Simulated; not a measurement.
# Calculations on CH$_{3}$NO and related structures

**1. Relaxation**

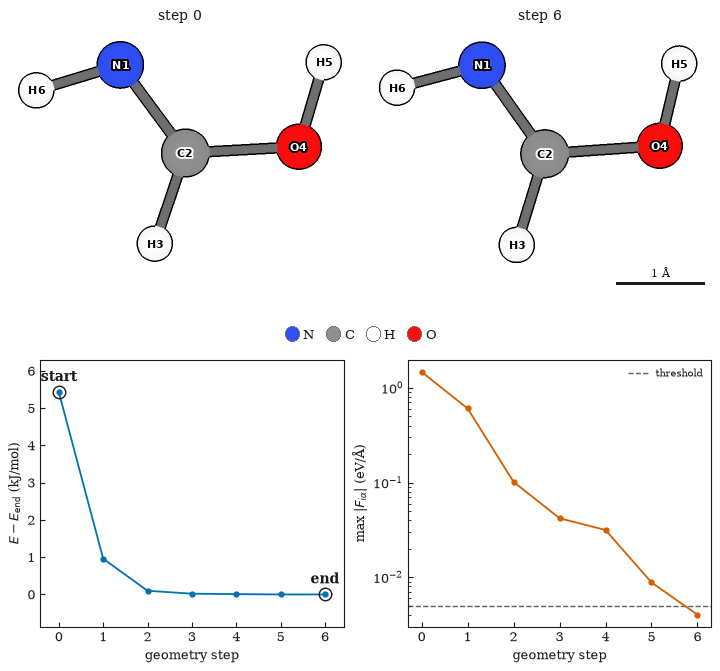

First and last geometry of a relaxation of CH3NO, with the history of the run. Style: ball-and-stick. Shown from a free direction.

It is one of the separated products of a reaction.

These are results of RKS PBE0-D4/def2-TZVP, not measurements.

Input
```yaml
crystal:
  periodic: [false, false, false]
  atoms:
    - {symbol: N, position_ang: [0.663566, 0.283142, 1.252829]}
    - {symbol: C, position_ang: [1.152510, -0.732065, 0.666282]}
    - {symbol: H, position_ang: [1.981293, -1.334823, 1.051173]}
    - {symbol: O, position_ang: [0.721301, -1.193306, -0.489800]}
    - {symbol: H, position_ang: [-0.038836, -0.614487, -0.810772]}
    - {symbol: H, position_ang: [1.149445, 0.454557, 2.125864]}
basis:
  gaussian: {orbitals: def2-TZVP}
hamiltonian: {xc: pbe0, dispersion: d4}
relax: {f_tol: 0.005, max_steps: 200}
```

Did the run converge, and what did it change?

It converged. The energy falls by 5.43 kJ/mol in 6 geometry steps. The largest force component goes from 1.5 to 0.004 eV/Å. The largest move after the best rigid fit is that of H5, 0.054 Å. Largest moves by element: H 0.054 Å, N 0.019 Å, O 0.015 Å, C 0.011 Å. Some distances before and after: O4–H5 1.008 → 0.968 Å, C2–O4 1.317 → 1.336 Å, N1–C2 1.270 → 1.258 Å. Among the angles between lasting bonds that change: N1–C2–H3 124.7° → 127.4°, C2–O4–H5 109.0° → 106.6°. The run took roughly 15 core-seconds on a shared host.

| step | E − E(0), kJ/mol | largest force component, eV/Å |
| --- | --- | --- |
| 0 | 0.00 | 1.4730 |
| 1 | -4.47 | 0.6060 |
| 2 | -5.33 | 0.1017 |
| 3 | -5.41 | 0.0419 |
| 4 | -5.42 | 0.0315 |
| 5 | -5.43 | 0.0088 |
| 6 | -5.43 | 0.0040 |

**2. Relaxation**

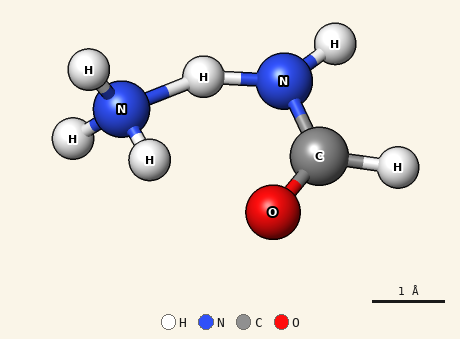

This is the input geometry for a relaxation of CH₆N₂O (started from a transition state, displaced along its imaginary mode). The picture is a ball-and-stick view, seen from a free direction.

These are results of RKS PBE0-D4/def2-TZVP, not measurements.

The input:
```yaml
crystal:
  periodic: [false, false, false]
  atoms:
    - {symbol: H, position_ang: [-0.377651, 0.649607, 0.287043]}
    - {symbol: N, position_ang: [0.448461, 0.321628, 1.007339]}
    - {symbol: C, position_ang: [1.078157, -0.766596, 0.522420]}
    - {symbol: H, position_ang: [1.907915, -1.174231, 1.149565]}
    - {symbol: O, position_ang: [0.820920, -1.334793, -0.528826]}
    - {symbol: H, position_ang: [-0.609432, -0.245682, -1.132793]}
    - {symbol: N, position_ang: [-1.079395, 0.505043, -0.846572]}
    - {symbol: H, position_ang: [0.820757, 0.633265, 1.898634]}
    - {symbol: H, position_ang: [-0.962448, 1.197350, -1.576638]}
    - {symbol: H, position_ang: [-2.047382, 0.214411, -0.779972]}
basis:
  gaussian: {orbitals: def2-TZVP}
hamiltonian: {xc: pbe0, dispersion: d4}
relax: {f_tol: 0.005, max_steps: 200}
```

Predict the outcome.

Answer. H1 moves most after the best rigid fit: 0.36 Å. By element the largest moves are H 0.36 Å, N 0.32 Å, C 0.19 Å, O 0.17 Å. Among the contacts that change: H1–N7 1.341 → 1.995 Å, H1–N2 1.144 → 1.023 Å, H6–N7 0.931 → 1.019 Å, N2–H8 1.015 → 1.003 Å. Among the angles between lasting bonds that change: H1–N2–H8 136.9° → 121.3°, H1–N2–C3 110.0° → 118.5°, C3–N2–H8 113.1° → 120.3°. After 9 accepted moves (10 points after the start) the energy has fallen by 80.4 kJ/mol. The largest force component goes from 4.3 to 0.0027 eV/Å. The line search rejected the trial step at point 4 of the run, counted from 0.

History of the run:

```json
{"step": "0", "E − E(0), kJ/mol": "0.00", "largest force component, eV/Å": "4.3030", "note": ""}
{"step": "1", "E − E(0), kJ/mol": "-42.21", "largest force component, eV/Å": "1.3790", "note": ""}
{"step": "2", "E − E(0), kJ/mol": "-56.87", "largest force component, eV/Å": "1.3180", "note": ""}
{"step": "3", "E − E(0), kJ/mol": "-70.16", "largest force component, eV/Å": "1.7690", "note": ""}
{"step": "4", "E − E(0), kJ/mol": "-69.07", "largest force component, eV/Å": "1.9360", "note": "rejected"}
{"step": "5", "E − E(0), kJ/mol": "-79.13", "largest force component, eV/Å": "0.2142", "note": ""}
{"step": "6", "E − E(0), kJ/mol": "-79.76", "largest force component, eV/Å": "0.1622", "note": ""}
{"step": "7", "E − E(0), kJ/mol": "-79.93", "largest force component, eV/Å": "0.2219", "note": ""}
{"step": "8", "E − E(0), kJ/mol": "-80.19", "largest force component, eV/Å": "0.1437", "note": ""}
{"step": "9", "E − E(0), kJ/mol": "-80.36", "largest force component, eV/Å": "0.0625", "note": ""}
{"step": "10", "E − E(0), kJ/mol": "-80.39", "largest force component, eV/Å": "0.0027", "note": ""}
```

Final geometry:

```xyz
10

H    -0.1640    0.6448    0.5821
N     0.6052    0.2341    1.1174
C     1.2245   -0.8472    0.6207
H     2.0430   -1.2195    1.2657
O     0.9446   -1.3928   -0.4287
H    -0.7425   -0.2137   -1.2648
N    -1.3146    0.6007   -1.0465
H     0.8982    0.6269    1.9927
H    -1.2120    1.2627   -1.8055
H    -2.2825    0.3042   -1.0330
```

The end point in the same view:

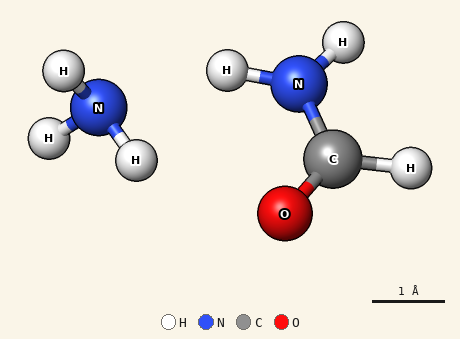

**3. Reaction**

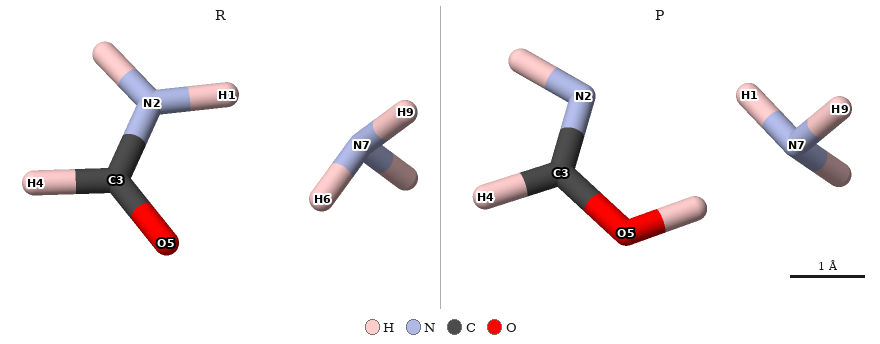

Reactant (R) and product (P) of one elementary step of CH6N2O. A stick model, seen at a tilt.

Stationary points at PBE0-D4/def2-TZVP, single-point energies with CCSD(T)/CBS, r2SCAN0-D4, B97M-V, wB97M-V, r2SCAN-D4, PBE-QIDH (def2-TZVPP where no basis is named). The energies are electronic, without zero-point or thermal terms, and both ends are the minima reached downhill from the saddle, with any fragments still in contact. CCSD(T)/CBS stands for a frozen-core estimate: MP2 correlation extrapolated from def2-TZVPP and def2-QZVPP, CCSD(T) minus MP2 from the smaller set.

R:
```xyz
10

H    -0.1656    0.6455    0.5808
N     0.6033    0.2366    1.1179
C     1.2246   -0.8447    0.6239
H     2.0426   -1.2150    1.2708
O     0.9468   -1.3924   -0.4250
H    -0.7404   -0.2167   -1.2655
N    -1.3138    0.5974   -1.0494
H     0.8945    0.6312    1.9930
H    -1.2108    1.2583   -1.8093
H    -2.2813    0.2997   -1.0368
```

P:
```xyz
10

H    -0.9699    0.9792   -0.1126
N     0.6659    0.2802    1.2523
C     1.1526   -0.7347    0.6632
H     1.9812   -1.3391    1.0458
O     0.7190   -1.1934   -0.4930
H    -0.0409   -0.6130   -0.8118
N    -1.2593    0.5765   -1.0035
H     1.1533    0.4495    2.1248
H    -1.1676    1.2807   -1.7243
H    -2.2346    0.3142   -0.9408
```

Q: What is the transition state like, and how high is the barrier?

A: From R over the saddle to P, bonds form: H1–N7 (1.99 → 1.13 → 1.02 Å), O5–H6 (2.22 → 1.45 → 1.01 Å). Bonds break: H1–N2 (1.02 → 1.53 → 2.24 Å), H6–N7 (1.02 → 1.13 → 1.71 Å). The saddle has one imaginary mode, 641i cm⁻¹. With CCSD(T)/CBS the barrier is 21.3 kcal/mol from R and 13.1 kcal/mol from P, and P lies 8.2 kcal/mol above R.

| level | barrier from R (kcal/mol) | barrier from P (kcal/mol) | P less R (kcal/mol) |
| --- | --- | --- | --- |
| CCSD(T)/CBS | 21.3 | 13.1 | 8.2 |
| r2SCAN0-D4 | 19.7 | 10.4 | 9.3 |
| B97M-V | 22.7 | 12.8 | 9.9 |
| wB97M-V | 21.8 | 12.9 | 8.9 |
| r2SCAN-D4 | 17.7 | 8.4 | 9.2 |
| PBE-QIDH | 20.3 | 11.2 | 9.1 |

Against CCSD(T)/CBS, wB97M-V comes closest on the barrier from R (+0.4 kcal/mol) and r2SCAN-D4 misses most (−3.7 kcal/mol).

Saddle geometry:

```xyz
10

H    -0.5923    0.7415    0.1080
N     0.5033    0.3283    1.0902
C     1.0594   -0.7242    0.5491
H     1.8943   -1.2216    1.0725
O     0.7070   -1.2313   -0.5563
H    -0.3821   -0.3858   -0.9961
N    -1.0835    0.4883   -0.8728
H     0.9216    0.5824    1.9732
H    -0.9723    1.2019   -1.5816
H    -2.0554    0.2206   -0.7861
```

The saddle point in the same view, with dashed sticks for the bonds that form or break:

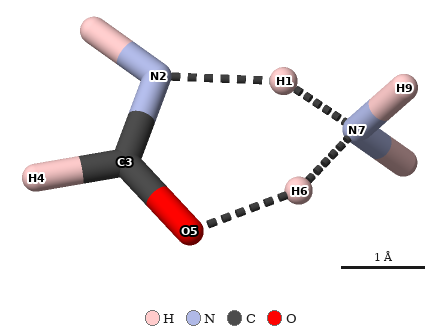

**4. Reaction**

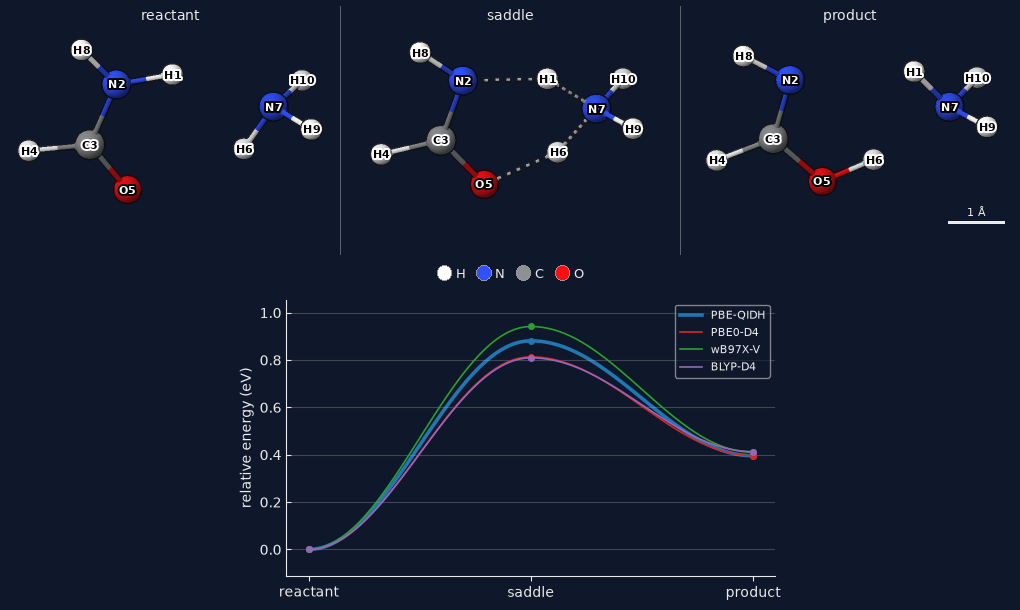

A reaction step of CH6N2O, with its energy diagram. Style: ball-and-stick. Shown at a tilt. Dashed sticks mark bonds that form or break.

Stationary points at PBE0-D4/def2-TZVP, single-point energies with PBE-QIDH, PBE0-D4, wB97X-V, BLYP-D4 (def2-TZVPP where no basis is named). The energies are electronic, without zero-point or thermal terms, and both ends are the minima reached downhill from the saddle, with any fragments still in contact.

### Describe the step and its energetics.

From the reactant over the saddle to the product, bonds form: H1–N7 (1.99 → 1.13 → 1.02 Å), O5–H6 (2.22 → 1.45 → 1.01 Å). Bonds break: H1–N2 (1.02 → 1.53 → 2.24 Å), H6–N7 (1.02 → 1.13 → 1.71 Å). The saddle has one imaginary mode, 641i cm⁻¹. With PBE-QIDH the barrier is 0.88 eV from the reactant and 0.49 eV from the product, and the product lies 0.40 eV above the reactant.

```tsv
level	barrier from the reactant (eV)	barrier from the product (eV)	the product less the reactant (eV)
PBE-QIDH	0.88	0.49	0.40
PBE0-D4	0.81	0.42	0.40
wB97X-V	0.94	0.53	0.41
BLYP-D4	0.81	0.40	0.41
```
